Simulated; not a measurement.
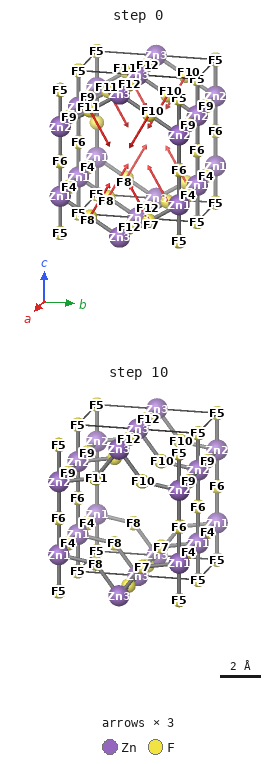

The structure of solid ZnF$_{3}$ (a generated structure, set up in Pmmm) (coarse preliminary run) before (top) and after (bottom) a relaxation, at one scale. The red arrows give the displacements (the part carried along by the change of the cell is left out), 3 times their true length.

The picture is a ball-and-stick view of the cell of the calculation, repeated 2 × 1 × 1 with one cell outlined, seen slightly off an axis.

Computed with an electronic-structure code, DFT PBE, scalar-relativistic, plane waves, PAW.

The input:
```yaml
crystal:
  lattice:
    - [3.70451896, 0.0, 0.0]
    - [0.0, 6.22995273, 0.0]
    - [0.0, 0.0, 7.55391541]
  atoms:
    - { symbol: Zn, position: [0.0, 0.0, 0.25585448] }
    - { symbol: Zn, position: [0.0, 0.0, 0.74414552] }
    - { symbol: Zn, position: [0.0, 0.5, 0.0] }
    - { symbol: F, position: [0.5, 0.0, 0.25585448], spin: 1.0 }
    - { symbol: F, position: [0.0, 0.0, 0.0], spin: 1.0 }
    - { symbol: F, position: [0.0, 0.0, 0.5], spin: 1.0 }
    - { symbol: F, position: [0.0, 0.75, 0.12792724], spin: 1.0 }
    - { symbol: F, position: [0.0, 0.25, 0.12792724], spin: 1.0 }
    - { symbol: F, position: [0.5, 0.0, 0.74414552], spin: 1.0 }
    - { symbol: F, position: [0.0, 0.75, 0.87207276], spin: 1.0 }
    - { symbol: F, position: [0.0, 0.25, 0.87207276], spin: 1.0 }
    - { symbol: F, position: [0.5, 0.5, 0.0], spin: 1.0 }
basis:
  ecutwfc: 420
kpoints:
  mp_grid: { grid: [6, 4, 2] }
hamiltonian:
  xc: pbe
scf:
  occupations: { method: gaussian, width: 0.1 }
  lower_state_search: "off"
output:
  forces: true
  stress: true
  eigenvalues: true
  populations: true
magnetization:
  spin_polarized: true
relax:
  adjacent_minimum: "off"
  f_tol: 0.04
  max_steps: 70
  cell: { stress_tol: 0.4 }
```

Run as
```bash
dft run input.yaml --threads 1 --pin off --max-ram 2560MiB --backend cpu --events-out ev --progress --plain --runs-dir out
```

> What changed between the two?

After 8 accepted moves (10 points after the start) the energy has fallen by 524 meV per atom. Largest force component: 5.3 eV/Å at the start, 0.0056 eV/Å at the end. The pressure goes from 28.99 to 0.22 GPa. The SCF was repeated twice at an unchanged geometry on a basis and grid sized afresh for the cell, which shifted the energy by 6.6 meV per atom at most. The largest moves relative to the cell, 0.72 Å, are those of F7, F8, F10 and F11. F10 goes along [0 −2 −3]. Largest moves by element: F 0.72 Å, Zn 0.04 Å. The volume changes by +8.0 %, with a 3.705 → 3.852 Å (+4.0 %), b 6.230 → 6.314 Å (+1.4 %), c 7.554 → 7.742 Å (+2.5 %). Near-neighbour distances that change, for instance: Zn3–F10 1.833 → 2.027 Å, Zn1–F7 1.833 → 1.959 Å, Zn1–F6 1.844 → 1.926 Å, Zn1–F4 1.852 → 1.927 Å. Among the angles between lasting bonds that change: F10–Zn2–F11 116.4° → 160.6°, Zn2–F10–Zn3 180.0° → 136.9°, F7–Zn3–F10 63.6° → 105.6°. The space group stays Pmmm (No. 47). The program noted that the starting moments weren't kept.

Limits of the set-up: the k-point mesh may be coarse for a cell with partly filled bands.

The PBE cell relaxation behind this (12 atoms in its input) took 12 min on one thread of Intel Xeon Platinum 8488C (Sapphire Rapids), with a peak memory of 0.76 GiB. The host was shared, and the program was a development build.
